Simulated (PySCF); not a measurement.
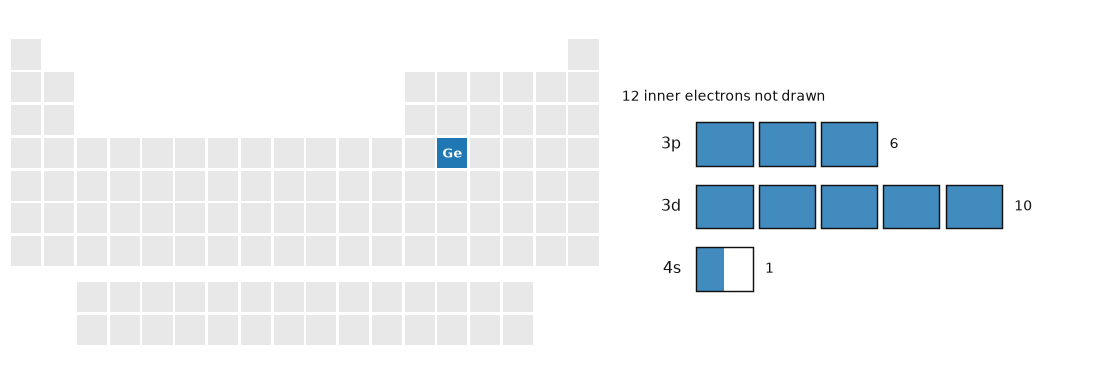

Figure 1. Left, the place of germanium in the periodic table; right, the outer shells of the nominal configuration: a box for each of the 2l + 1 orbitals, shaded by the share of the shell that is filled, with the electron count at the right.

# Atomic calculation for Ge³⁺

Ge³⁺, configuration 1s2 2s2 2p6 3s2 3p6 3d10 4s1, multiplicity 2. Computed at this level: unrestricted MN15, cc-pVTZ-PP with ECP10, scalar-relativistic core potential (PySCF).

**The input**
```python
from pyscf import gto, scf, dft, mp, cc
import basis_set_exchange as bse
txt = bse.get_basis("cc-pVTZ-PP", elements=["Ge"], fmt="nwchem", header=False)
cut = txt.index("\nECP")
mol = gto.M(atom="Ge 0 0 0", charge=3, spin=1, symmetry="D2h",
            basis=gto.basis.parse(txt[:cut]),
            ecp={"Ge": gto.basis.parse_ecp(txt[cut:])})
mf = dft.UKS(mol, xc="MN15")
mf.irrep_nelec = {'Ag': (4, 3), 'B1g': (1, 1), 'B2g': (1, 1), 'B3g': (1, 1), 'B1u': (1, 1), 'B2u': (1, 1), 'B3u': (1, 1)}
mf.kernel()
```

The script is an equivalent of what the driver set up; the driver computed the properties (radii, ⟨L²⟩, response) afterwards. It also set what the script leaves out: max_cycle = 50, level_shift = 0.5, guess = atom. It held the occupations shell by shell, which the script's counts by irreducible representation don't always enforce.

Launched within a batch (the task file carries these settings):
```bash
OMP_NUM_THREADS=1 python <driver script> TASK.json OUT
```

**Output (extracts)**
```
damping factor = 0
level_shift factor = 0.5
DIIS = <class 'pyscf.scf.diis.CDIIS'>
diis_start_cycle = 1
diis_space = 10
diis_damp = 0
SCF conv_tol = 1e-09
SCF conv_tol_grad = None
number electrons alpha = 10  beta = 9
irrep_nelec {'Ag': (4, 3), 'B1g': (1, 1), 'B2g': (1, 1), 'B3g': (1, 1), 'Au': (0, 0), 'B1u': (1, 1), 'B2u': (1, 1), 'B3u': (1, 1)}
XC functionals = MN15
    H. S. Yu, X. He, S. L. Li, and D. G. Truhlar.,  Chem. Sci. 7, 5032-5051 (2016)
    H. S. Yu, X. He, S. L. Li, and D. G. Truhlar.,  Chem. Sci. 7, 5032-5051 (2016)
alpha HOMO (Ag) = -0.510834599051522  LUMO (B1u) = 0.193732985178695

WARN: HOMO -0.510834599051522 >= LUMO -0.510834599051522

cycle= 1 E= -292.761645261971  delta_E= 2.01  |g|= 0.371  |ddm|= 1.25
alpha HOMO (Ag) = -1.56364207921246  LUMO (B2u) = -0.563707036650469
  HOMO = -1.56364207921  LUMO = -0.851822018788  gap/eV = 19.36961
cycle= 2 E= -292.812741645663  delta_E= -0.0511  |g|= 0.151  |ddm|= 0.839
alpha HOMO (Ag) = -1.5450225559794  LUMO (B2u) = -0.534582666986022
  HOMO = -1.54502255598  LUMO = -0.79879228638  gap/eV = 20.30596
cycle= 3 E= -292.819507098048  delta_E= -0.00677  |g|= 0.0345  |ddm|= 0.22
alpha HOMO (Ag) = -1.54157340314215  LUMO (B1u) = -0.52539819855738
  HOMO = -1.54157340314  LUMO = -0.784653878893  gap/eV = 20.59683
cycle= 4 E= -292.820379277456  delta_E= -0.000872  |g|= 0.011  |ddm|= 0.104
alpha HOMO (Ag) = -1.54178281356675  LUMO (B2u) = -0.524731010535729
  HOMO = -1.54178281357  LUMO = -0.784802934456  gap/eV = 20.59847
cycle= 5 E= -292.820502222855  delta_E= -0.000123  |g|= 0.00367  |ddm|= 0.044
alpha HOMO (Ag) = -1.54179220805489  LUMO (B1u) = -0.524702091594813
  HOMO = -1.54179220805  LUMO = -0.784908975317  gap/eV = 20.59584
cycle= 6 E= -292.820515994969  delta_E= -1.38e-05  |g|= 0.00123  |ddm|= 0.0149
alpha HOMO (Ag) = -1.54178681061252  LUMO (B1u) = -0.524695584749648
  HOMO = -1.54178681061  LUMO = -0.784945731471  gap/eV = 20.59469
cycle= 7 E= -292.820517520982  delta_E= -1.53e-06  |g|= 0.000406  |ddm|= 0.00495
alpha HOMO (Ag) = -1.54178696026804  LUMO (B2u) = -0.524695810547583
  HOMO = -1.54178696027  LUMO = -0.784947307745  gap/eV = 20.59466
cycle= 8 E= -292.82051768756  delta_E= -1.67e-07  |g|= 0.000135  |ddm|= 0.00163
alpha HOMO (Ag) = -1.54178690404361  LUMO (B1u) = -0.524696009248316
  HOMO = -1.54178690404  LUMO = -0.784947848491  gap/eV = 20.59464
cycle= 9 E= -292.820517705774  delta_E= -1.82e-08  |g|= 4.45e-05  |ddm|= 0.000538
alpha HOMO (Ag) = -1.54178690339829  LUMO (B2u) = -0.524696023085213
  HOMO = -1.5417869034  LUMO = -0.784947848324  gap/eV = 20.59464
cycle= 10 E= -292.820517707762  delta_E= -1.99e-09  |g|= 1.47e-05  |ddm|= 0.000177
alpha HOMO (Ag) = -1.54178690502777  LUMO (B2u) = -0.52469602455068
  HOMO = -1.54178690503  LUMO = -0.784947845381  gap/eV = 20.59464
cycle= 11 E= -292.820517707978  delta_E= -2.16e-10  |g|= 4.85e-06  |ddm|= 5.85e-05
converged SCF energy = -292.820517707978  <S^2> = 0.75024575  2S+1 = 2.0002457
```

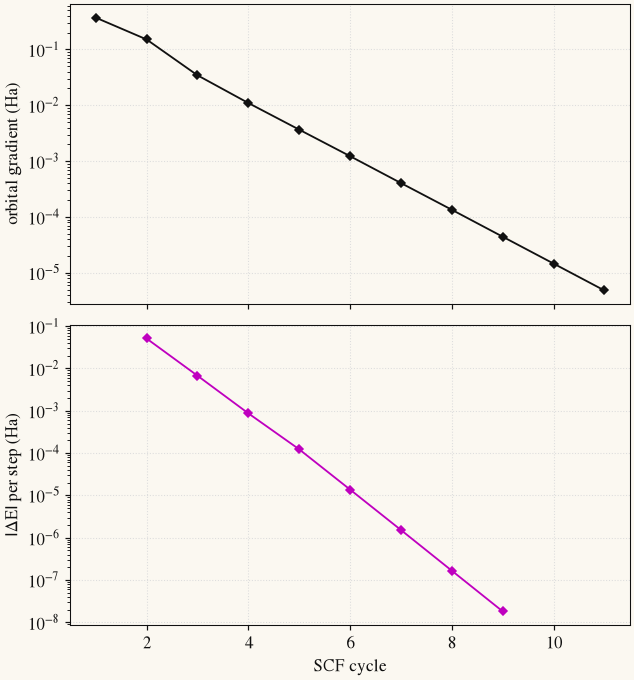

Figure 2. Convergence: orbital gradient and change of the energy from step to step (the smallest changes aren't drawn) against the SCF cycle. The residual falls at every step. It goes from 0.37 to 4.9×10⁻⁶ in 11 steps.

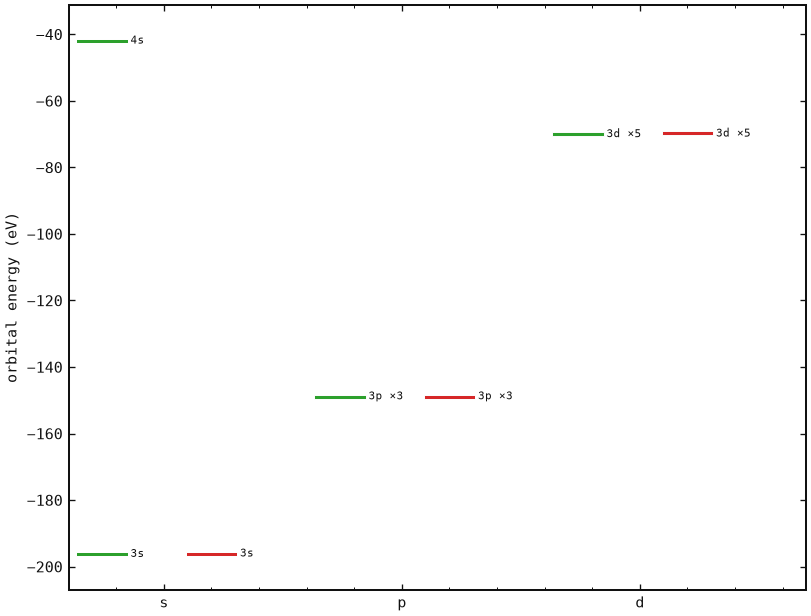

Figure 3. Orbital energies of the mean field, from the top down to −196.3 eV, by angular momentum, α spin at the left of each column and β at the right; ×n counts the orbitals under one label. The highest filled orbital is 4s α at −42.0 eV, the lowest empty one s β at −21.4 eV.

**Key numbers**

- outcome: converged
- total energy (valence electrons, under a core potential): −292.820518 hartree
- ⟨S²⟩: 0.750
- SCF iterations: 11
- hardware: 1 thread of Arm Neoverse N1, 77 GiB of memory available, shared host
- wall time: 2.4 s

**Remarks**

Caveats: level shift left on, which raises the virtual orbital energies.
